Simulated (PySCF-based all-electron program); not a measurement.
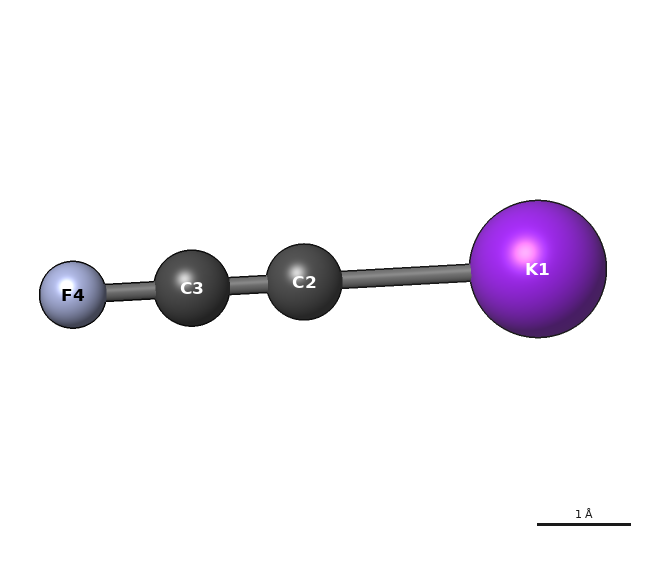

Source: calculation with PySCF-based all-electron program.

Numbered structure. Geometry: a fixed input geometry, not necessarily a minimum.

Which atoms are bonded, and how long are the bonds?

```csv
bond,length (Å)
K1–C2,2.550
C2–C3,1.225
C3–F4,1.295
```
